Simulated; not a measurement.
Sr$_{2}$LuZn$_{2}$Bi$_{2}$P$_{2}$BrO$_{4}$F$_{2}$: molecular dynamics

- system: Sr$_{2}$LuZn$_{2}$Bi$_{2}$P$_{2}$BrO$_{4}$F$_{2}$ (interface cell, 16 atoms in the cell)
- method: DFT, PBE, plane waves, PAW

The structure is a generated stack of layers.

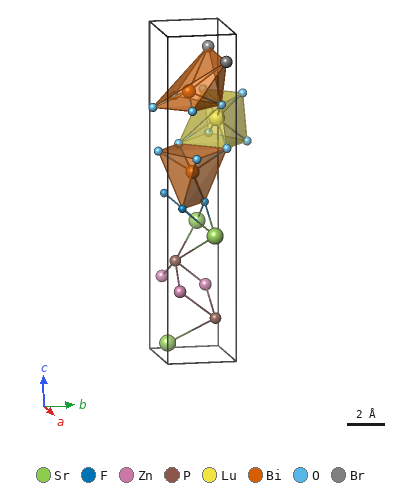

The input geometry (polyhedral view of the cell of the calculation, seen slightly off an axis; polyhedra are completed across the faces of the cell).

## Input
```yaml
crystal:
  lattice:
    - [3.896406, 0.004263, -0.006549]
    - [0.004263, 3.909766, -0.041694]
    - [-0.03105, -0.197669, 18.559282]
  atoms:
    - { symbol: Sr, position: [0.998541, 0.691598, 0.385471] }
    - { symbol: Sr, position: [0.422755, 0.149653, 0.035544] }
    - { symbol: F, position: [0.012595, 0.210253, 0.473636] }
    - { symbol: F, position: [0.456623, 0.681785, 0.464831] }
    - { symbol: Zn, position: [0.997129, 0.178483, 0.219621] }
    - { symbol: Zn, position: [0.470517, 0.689404, 0.212875] }
    - { symbol: P, position: [0.507523, 0.240399, 0.290382] }
    - { symbol: P, position: [0.974933, 0.701894, 0.13371] }
    - { symbol: Lu, position: [0.114499, 0.950169, 0.702281] }
    - { symbol: Bi, position: [0.678213, 0.447955, 0.568258] }
    - { symbol: Bi, position: [0.61413, 0.411586, 0.812004] }
    - { symbol: O, position: [0.617756, 0.964541, 0.632812] }
    - { symbol: O, position: [0.106979, 0.39675, 0.627757] }
    - { symbol: O, position: [0.556619, 0.901185, 0.764183] }
    - { symbol: O, position: [0.066429, 0.342825, 0.772733] }
    - { symbol: Br, position: [0.103693, 0.82968, 0.921801] }
kpoints:
  mp_grid: { grid: [4, 4, 1] }
magnetization:
  spin_polarized: false
scf:
  occupations: { method: fermi_dirac, width: 0.1 }
  convergence: { dr2_threshold: 0.0 }
  max_iter: 75
hamiltonian:
  pseudopotentials: { kind: paw }
  xc: pbe
basis:
  ecutwfc: 420
md:
  timestep: 1.0
  n_steps: 8
  ensemble: nvt_langevin
  temperature: 600.0
  initial_velocities: maxwell_boltzmann
  seed: 761903
```

Launched with:
```bash
dft run input.yaml --threads 2 --pin off --max-ram 2560MiB --backend cpu --events-out ev --progress --plain --runs-dir out
```

## Output
```
Error: invalid value for `scf.convergence.dr2_threshold`: must be finite and > 0; got 0 eV
```

## What the run reported

```json
{"quantity": "outcome", "value": "refused by the program"}
{"quantity": "hardware", "value": "2 CPU threads, shared host"}
```

## What went wrong

This input holds a deliberate fault: a threshold that can't be met (`scf.convergence.dr2_threshold`). The program refused the input: “invalid value for `scf.convergence.dr2_threshold`: must be finite and > 0; got 0 eV”

The run behind this (16 atoms in its input) lasted 0.02 s of wall time on 2 threads (processor not recorded). The program was a development build.
